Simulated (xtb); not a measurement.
## GaBSiNH7O: frequency calculation (part 1 of 2)

System: GaBSiNH7O.
Method: GFN2-xTB (xtb 6.7.1 later snapshot).

The geometry was optimised with GFN2-xTB.

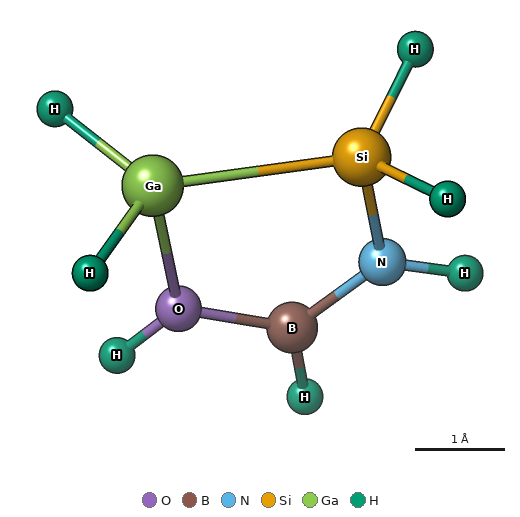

Fig. 1: The structure (ball-and-stick view, seen at a tilt). Sticks mark near contacts.

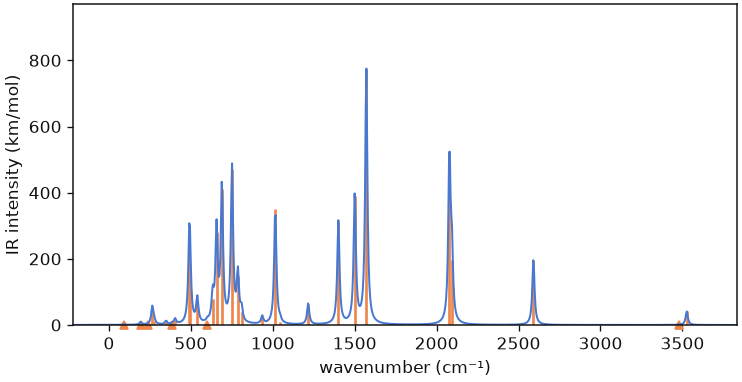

Fig. 2: Harmonic infrared spectrum, unscaled: sticks (degenerate modes added up, dark ones marked on the axis) with a Lorentzian envelope of 16 cm⁻¹ full width, scaled to the tallest stick. 30 modes from 90 to 3526 cm⁻¹, none imaginary. The strongest line is at 1571 cm⁻¹ (775 km/mol).

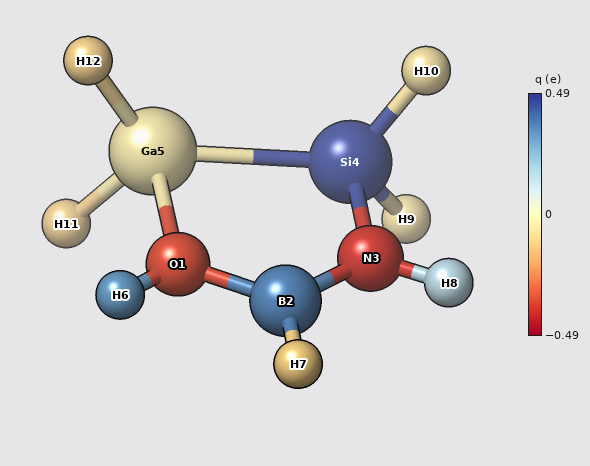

Fig. 3: Mulliken charges, as the colour of each atom (ball-and-stick view, seen at a tilt; atoms are numbered from 1 in the order of the input). By element: O −0.35, B +0.36, N −0.39, Si +0.46, Ga −0.05 and H −0.12 to +0.32 e.

The input and output of the run follow.

Input file (mol.xyz):
```
12

O     -0.298866     1.186823     0.720851
B      0.193734     0.101607     1.463187
N      0.482663    -1.047229     0.758173
Si     0.263461    -1.210059    -1.008297
Ga    -0.563872     1.010233    -1.355455
H     -0.492514     1.975853     1.233761
H      0.334661     0.217634     2.624263
H      0.837948    -1.845395     1.258745
H     -0.589461    -2.418602    -1.097993
H      1.609624    -1.653266    -1.441332
H     -2.095480     1.420341    -1.388145
H      0.318089     2.262049    -1.767758
```

File xtb.inp:
```
$chrg 0
$spin 0
$hess
   sccacc=0.005
$end
```

Launched with:
```bash
xtb mol.xyz --hess --input xtb.inp --gfn 2 -P 1 | tee run.log
```

Log:
```
* xtb version 6.7.1
   ID    Z sym.   atoms
    1    8 O      1
    2    5 B      2
    3    7 N      3
    4   14 Si     4
    5   31 Ga     5
    6    1 H      6-12

           -------------------------------------------------
          |                Calculation Setup                |
           -------------------------------------------------

          program call               : xtb mol.xyz --hess --input xtb.inp --gfn 2 -P 1
          coordinate file            : mol.xyz
          omp threads                :                     1

           -------------------------------------------------
          |                 G F N 2 - x T B                 |
           -------------------------------------------------

      * Hamiltonian:
        H0-scaling (s, p, d)           1.850000    2.230000    2.230000
        zeta-weighting                 0.500000
      * Dispersion:
        s8                             2.700000
        a1                             0.520000
        a2                             5.000000
        s9                             5.000000
      * Repulsion:
        kExp                           1.500000    1.000000
        rExp                           1.000000
      * Coulomb:
        alpha                          2.000000
        third order                    shell-resolved
        anisotropic                    true
        a3                             3.000000
        a5                             4.000000
        cn-shift                       1.200000
        cn-exp                         4.000000
        max-rad                        5.000000

          ...................................................
          :                      SETUP                      :
          :.................................................:
          :  # basis functions                  39          :
          :  # atomic orbitals                  37          :
          :  # shells                           19          :
          :  # electrons                        28          :
          :  max. iterations                   250          :
          :  Hamiltonian                  GFN2-xTB          :
          :  restarted?                      false          :
          :  GBSA solvation                  false          :
          :  PC potential                    false          :
          :  electronic temp.          300.0000000     K    :
          :  accuracy                    1.0000000          :
          :  -> integral cutoff          0.2500000E+02      :
          :  -> integral neglect         0.1000000E-07      :
          :  -> SCF convergence          0.1000000E-05 Eh   :
          :  -> wf. convergence          0.1000000E-03 e    :
          :  Broyden damping             0.4000000          :
          :  net charge                          0          :
          :  unpaired electrons                  0          :
          ...................................................

 iter      E             dE          RMSdq      gap      omega  full diag
   1    -14.6769943 -0.146770E+02  0.116E+01    4.61       0.0  T
   2    -14.9026517 -0.225657E+00  0.103E+01    3.78       1.0  T
   3    -14.9333747 -0.307230E-01  0.678E+00    4.40       1.0  T
   4    -14.8813765  0.519982E-01  0.400E+00    3.47       1.0  T
   5    -14.9399672 -0.585907E-01  0.942E-01    4.30       1.0  T
   6    -14.9407024 -0.735174E-03  0.663E-01    4.42       1.0  T
   7    -14.9414032 -0.700752E-03  0.236E-01    4.37       1.0  T
   8    -14.9413857  0.174495E-04  0.167E-01    4.37       1.0  T
   9    -14.9414041 -0.183831E-04  0.286E-02    4.38       1.0  T
  10    -14.9414088 -0.467498E-05  0.121E-02    4.37       2.4  T
  11    -14.9414092 -0.439658E-06  0.328E-03    4.37       8.8  T
  12    -14.9414092 -0.120874E-07  0.121E-03    4.37      23.8  T
  13    -14.9414092 -0.171255E-09  0.558E-04    4.37      51.7  T
  14    -14.9414092 -0.364759E-09  0.182E-04    4.37     158.2  T

   *** convergence criteria satisfied after 14 iterations ***

         #    Occupation            Energy/Eh            Energy/eV
      -------------------------------------------------------------
         1        2.0000           -0.7302945             -19.8723
       ...           ...                  ...                  ...
         8        2.0000           -0.5071170             -13.7994
         9        2.0000           -0.4815648             -13.1040
        10        2.0000           -0.4458585             -12.1324
        11        2.0000           -0.4388490             -11.9417
        12        2.0000           -0.4126026             -11.2275
        13        2.0000           -0.3962380             -10.7822
        14        2.0000           -0.3656367              -9.9495 (HOMO)
        15                         -0.2049599              -5.5772 (LUMO)
        16                         -0.2004014              -5.4532
        17                         -0.1853274              -5.0430
        18                         -0.1818718              -4.9490
        19                         -0.1214011              -3.3035
       ...                                ...                  ...
        37                          1.6510294              44.9268
      -------------------------------------------------------------
                  HL-Gap            0.1606769 Eh            4.3722 eV
             Fermi-level           -0.2852983 Eh           -7.7634 eV

 SCC (total)                   0 d,  0 h,  0 min,  0.006 sec
 SCC setup                      ...        0 min,  0.000 sec (  0.984%)
 Dispersion                     ...        0 min,  0.000 sec (  0.575%)
 classical contributions        ...        0 min,  0.000 sec (  0.113%)
 integral evaluation            ...        0 min,  0.001 sec ( 12.772%)
 iterations                     ...        0 min,  0.004 sec ( 60.974%)
 molecular gradient             ...        0 min,  0.001 sec ( 23.551%)
 printout                       ...        0 min,  0.000 sec (  0.883%)

         :::::::::::::::::::::::::::::::::::::::::::::::::::::
         ::                     SUMMARY                     ::
         :::::::::::::::::::::::::::::::::::::::::::::::::::::
         :: total energy             -14.824906697003 Eh    ::
         :: gradient norm              0.000025286892 Eh/a0 ::
         :: HOMO-LUMO gap              4.372240552349 eV    ::
         ::.................................................::
         :: SCC energy               -14.941394978445 Eh    ::
         :: -> isotropic ES            0.076351107233 Eh    ::
         :: -> anisotropic ES          0.003989582777 Eh    ::
         :: -> anisotropic XC         -0.001065824276 Eh    ::
         :: -> dispersion             -0.008311979227 Eh    ::
         :: repulsion energy           0.116488281442 Eh    ::
         :: add. restraining           0.000000000000 Eh    ::
         :: total charge              -0.000000000000 e     ::
         :::::::::::::::::::::::::::::::::::::::::::::::::::::

           -------------------------------------------------
          |                Numerical Hessian                |
           -------------------------------------------------
step length          :   0.00500
SCC accuracy         :   0.00500
Hessian scale factor :   1.00000
frozen atoms in %    :   0.00000    0
RMS gradient         :   0.00002
estimated CPU  time      0.01 min

writing file <hessian>, containing the non-mass-weighted Hessian matrix in atomic units (Eₕ/Bohr²).

 projected vibrational frequencies (cm⁻¹)
eigval :       -0.00    -0.00    -0.00     0.00     0.00     0.00
eigval :       89.75   193.99   236.58   264.66   274.91   348.75
eigval :      384.57   404.00   490.88   494.70   539.41   601.45
eigval :      633.31   656.89   689.56   751.10   786.93   809.44
eigval :      935.81  1015.26  1045.11  1216.04  1400.32  1500.42
eigval :     1570.74  2078.03  2093.02  2590.69  3478.22  3526.33
           -------------------------------------------------
          |                Property Printout                |
           -------------------------------------------------

    * Orbital Energies and Occupations
```

Run time: the xtb run behind this (12 atoms in its input) took 0.38 s on one thread of Arm Neoverse V2. The host was shared with other jobs.
